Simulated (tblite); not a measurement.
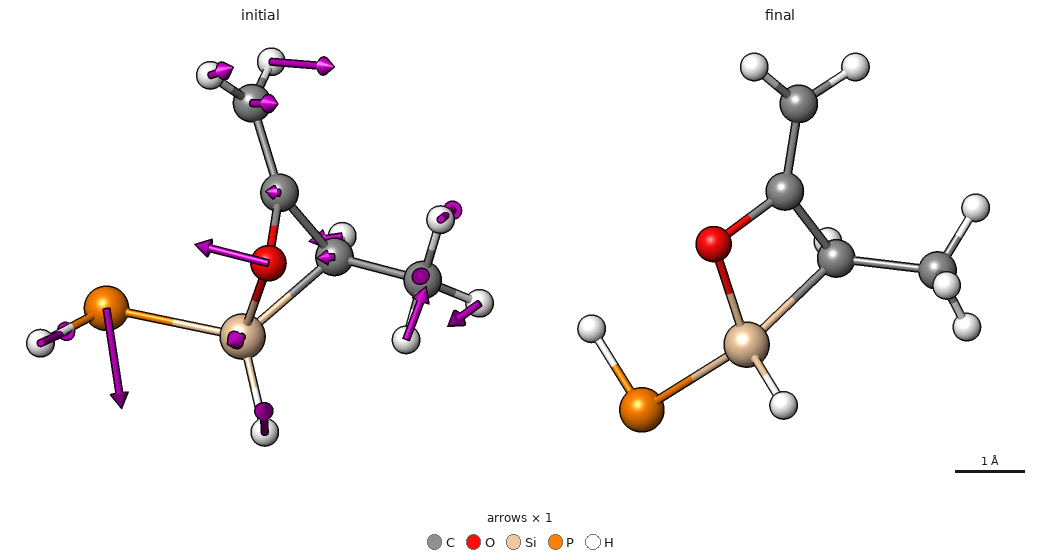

The structure of C4H8OPSi (multiplicity 2) before (left) and after (right) a relaxation, at one scale. The purple arrows give the displacements, at their true length.

The picture is a ball-and-stick view, seen face on.

The calculation used tblite, GFN2-xTB geometry optimisation, gas phase. 

Question: What changed between the two?

Answer: The largest move after the best rigid fit is that of the P atom, 1.50 Å. By element the largest moves are P 1.50 Å, H 1.37 Å, O 1.15 Å, C 0.64 Å, Si 0.43 Å. Some distances before and after: C–Si 1.816 → 1.936 Å, P–Si 2.148 → 2.213 Å, C–C 1.365 → 1.316 Å, O–Si 1.720 → 1.680 Å. Among the angles between lasting bonds that change: Si–P–H 109.6° → 94.0°, O–C–C 88.1° → 103.3°, C–C–O 136.9° → 124.5°. Among other motions, torsion angles change about P–Si by about 90°, C–C by about 40°. Over 141 geometry steps the energy falls by 192.0 kJ/mol.

Time and hardware: the GFN2-xTB geometry optimisation behind this (15 atoms in its input) took 1.1 s of wall time on one thread of Arm Neoverse V1, with a peak memory of 0.18 GiB. The host was shared with other jobs.
